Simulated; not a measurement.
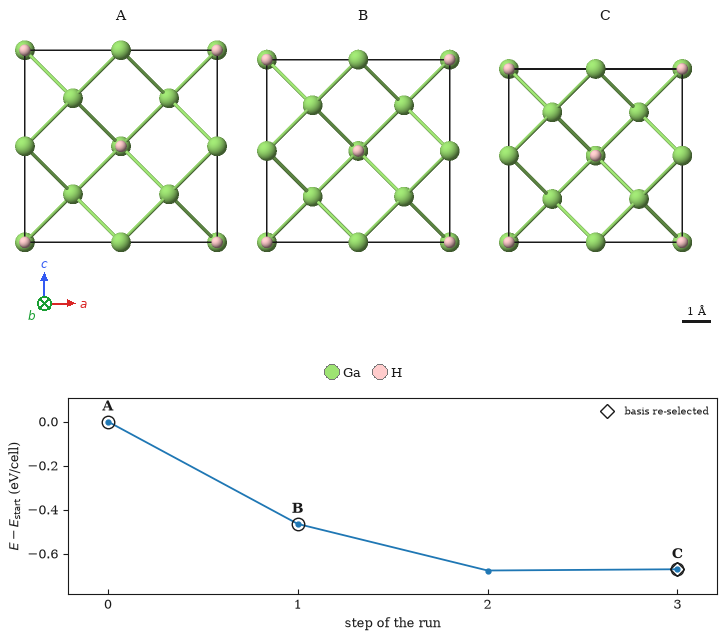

Frames of a relaxation of crystalline Ga$_{3}$H (a generated structure, set up in Fm-3m) (coarse preliminary run), marked on the history of the run. Style: ball-and-stick. Shown: the conventional cell (4 times the calculation's cell), along the b axis. Lengths and directions refer to the drawn axes.

Computed with DFT PBE, scalar-relativistic, plane waves, PAW.

Input
```yaml
crystal:
  lattice:
    - [0.0, 3.45494472, 3.45494472]
    - [3.45494472, 0.0, 3.45494472]
    - [3.45494472, 3.45494472, 0.0]
  atoms:
    - { symbol: Ga, position: [0.25, 0.25, 0.25] }
    - { symbol: Ga, position: [0.5, 0.5, 0.5] }
    - { symbol: Ga, position: [0.75, 0.75, 0.75] }
    - { symbol: H, position: [0.0, 0.0, 0.0] }
basis:
  ecutwfc: 420
kpoints:
  mp_grid: { grid: [4, 4, 4] }
hamiltonian:
  xc: pbe
scf:
  occupations: { method: gaussian, width: 0.1 }
  lower_state_search: "off"
output:
  forces: true
  stress: true
  eigenvalues: true
relax:
  adjacent_minimum: "off"
  f_tol: 0.04
  max_steps: 70
  cell: { stress_tol: 0.4 }
```

Command:
```bash
dft run input.yaml --threads 1 --pin off --max-ram 2048MiB --backend cpu --events-out ev --progress --plain --runs-dir out
```

> Describe the path.

No atom moves by more than 0.005 Å relative to the cell. The volume changes by −26.5 %, with a = b = c 6.910 → 6.236 Å (−9.7 %). Near-neighbour distances that change, for instance: Ga1–Ga2 2.992 → 2.700 Å. The space group stays Fm-3m (No. 225). After 2 accepted moves (3 points after the start) the energy has fallen by 0.671 eV per cell of the calculation. All forces vanish by symmetry, so only the cell relaxes. Pressure: −7.42 GPa at the start and 0.18 GPa at the end. The SCF was repeated once at an unchanged geometry on a basis and grid sized afresh for the cell, which shifted the energy by 5.6 meV per cell of the calculation at most. The run took 4.4 s on 1 thread of Arm Neoverse V2, on a shared host, peak memory 0.32 GiB. Energy changes below include the shifts from bases selected anew. From step 0 to 1: volume −13.9 %, energy −0.465 eV per cell of the calculation. From step 1 to 3: volume −14.6 %, energy −0.206 eV per cell of the calculation.

```json
{"step": "0", "E − E(0), meV/atom": "0.00", "pressure, GPa": "-7.42", "volume, Å³/atom": "20.620", "note": ""}
{"step": "1", "E − E(0), meV/atom": "-116.20", "pressure, GPa": "-5.19", "volume, Å³/atom": "17.749", "note": ""}
{"step": "2", "E − E(0), meV/atom": "-169.11", "pressure, GPa": "0.23", "volume, Å³/atom": "15.158", "note": ""}
{"step": "3", "E − E(0), meV/atom": "-167.70", "pressure, GPa": "0.18", "volume, Å³/atom": "15.158", "note": "same geometry, new basis"}
```
